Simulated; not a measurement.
Input

```
basis:
  gaussian:
    orbitals: def2-TZVPD
crystal:
  periodic: [false, false, false]
  atoms:
    - {symbol: C, position_ang: [1.350226, -0.727699, 0.255096]}
    - {symbol: Br, position_ang: [-0.721381, 1.779071, -1.078505]}
    - {symbol: Si, position_ang: [1.008028, 1.013982, 0.113986]}
    - {symbol: Si, position_ang: [0.773294, -0.732283, 1.921101]}
    - {symbol: H, position_ang: [2.052006, 2.069209, 0.056003]}
    - {symbol: H, position_ang: [1.722805, -1.497452, -0.422087]}
    - {symbol: H, position_ang: [0.534389, 1.048926, 1.651907]}
hamiltonian:
  xc: pbe0
output: {forces: true, orbitals: {seedname: orbitals}}
```

Run with:

```sh
dft run input.yaml --threads 1 --pin off --max-ram 2610MiB --events-out events.jsonl --progress --plain --runs-dir runs
```

Geometry: r2SCAN-D4/def2-SVP.

Method: isolated molecule in a Gaussian basis; Kohn-Sham density functional theory, functional PBE0.

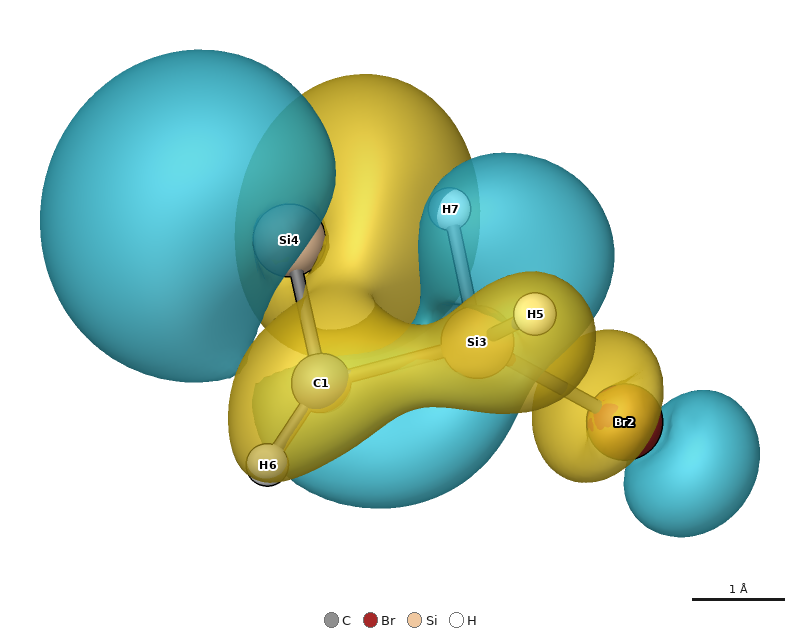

CH₃BrSi₂. One frontier orbital at ±0.06 Å⁻³ᐟ² (yellow and cyan are the two phases), seen across its widest extent.

Question: Which orbital is it: HOMO or LUMO?

Answer: The LUMO, at −1.77 eV. By Hirshfeld shares it lies mainly on Si4 (about 60 %), Si3 (about 15 %), C1 (about 10 %) and Br2 (about 5 %).

Time and hardware: the run behind this (7 atoms in its input) took 29 s of wall time on one thread of AMD EPYC (Zen 3). The host was shared, and the program was a development build.
